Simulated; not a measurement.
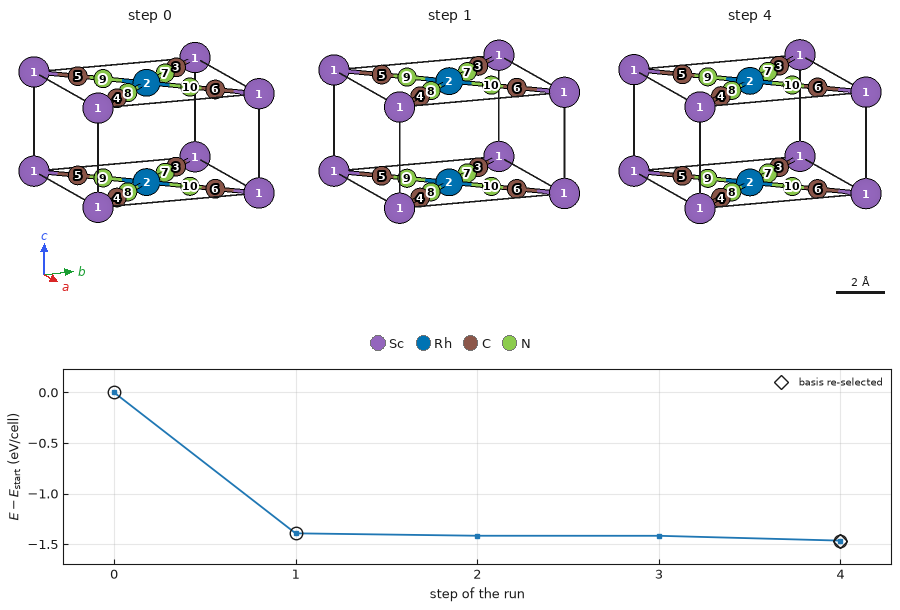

Frames of a relaxation of crystalline ScRhC₄N₄ (a generated structure, set up in P4/mmm) (coarse preliminary run), marked on the history of the run. A ball-and-stick model of the cell of the calculation, seen slightly off an axis.

Theory: DFT PBE, scalar-relativistic, plane waves, PAW.

The input:
```yaml
crystal:
  lattice:
    - [7.35320342, 0.0, 0.0]
    - [0.0, 7.35320342, 0.0]
    - [0.0, 0.0, 4.32243455]
  atoms:
    - { symbol: Sc, position: [0.0, 0.0, 0.0] }
    - { symbol: Rh, position: [0.5, 0.5, 0.0], spin: 1.0 }
    - { symbol: C, position: [0.19444177, 0.80555823, 0.0] }
    - { symbol: C, position: [0.80555823, 0.19444177, 0.0] }
    - { symbol: C, position: [0.19444177, 0.19444177, 0.0] }
    - { symbol: C, position: [0.80555823, 0.80555823, 0.0] }
    - { symbol: "N", position: [0.30695259, 0.69304741, 0.0] }
    - { symbol: "N", position: [0.69304741, 0.30695259, 0.0] }
    - { symbol: "N", position: [0.30695259, 0.30695259, 0.0] }
    - { symbol: "N", position: [0.69304741, 0.69304741, 0.0] }
basis:
  ecutwfc: 420
kpoints:
  mp_grid: { grid: [4, 4, 4] }
hamiltonian:
  xc: pbe
scf:
  occupations: { method: gaussian, width: 0.1 }
  lower_state_search: "off"
output:
  forces: true
  stress: true
  eigenvalues: true
  populations: true
magnetization:
  spin_polarized: true
relax:
  adjacent_minimum: "off"
  f_tol: 0.04
  max_steps: 70
  cell: { stress_tol: 0.4 }
```

Run as
```bash
dft run input.yaml --threads 1 --pin off --max-ram 2560MiB --backend cpu --events-out ev --progress --plain --runs-dir out
```

Describe the path.

The largest moves relative to the cell, 0.15 Å, are those of C3, C4, C5 and C6. C5 goes along [1 1 0]. Largest moves by element: C 0.15 Å, N 0.12 Å. Sc and Rh stay in place. The drawn cell changes as follows: a = b 7.353 → 7.582 Å (+3.1 %), c 4.322 → 4.421 Å (+2.3 %); the volume changes by +8.7 %. Some distances before and after: Sc1–C3 2.022 → 2.240 Å, Rh2–N10 2.008 → 1.950 Å. The space group stays P4/mmm (No. 123). After 3 accepted moves (4 points after the start) the energy has fallen by 1.464 eV per cell of the calculation. Largest force component: 2.1 eV/Å at the start, 0.033 eV/Å at the end. The pressure goes from 5.17 to 0.07 GPa. At 1 point the geometry stayed and the basis and grid were re-selected for the new cell (energy shift of 47.7 meV per cell of the calculation at most each time). The program noted that the starting moments weren't kept. The run may lie on a higher electronic state than the lowest, so the end point isn't shown to be the ground-state structure. Energy changes below include the shifts from bases selected anew. From step 0 to 1: C atoms move most (0.13 Å), volume +6.9 %, energy −1.392 eV per cell of the calculation. From step 1 to 4: C atoms move most (0.02 Å), volume +1.7 %, energy −72.1 meV per cell of the calculation.

Limits of the set-up: without a dispersion correction the spacing of layers or molecules that only dispersion holds together is unreliable.

Run time: the PBE cell relaxation behind this (10 atoms in its input) took 8.7 min on one thread of Intel Xeon at 2.5 GHz (Skylake/Cascade Lake), with a peak memory of 0.74 GiB. The host was shared, so the time is rough. The program was a development build.
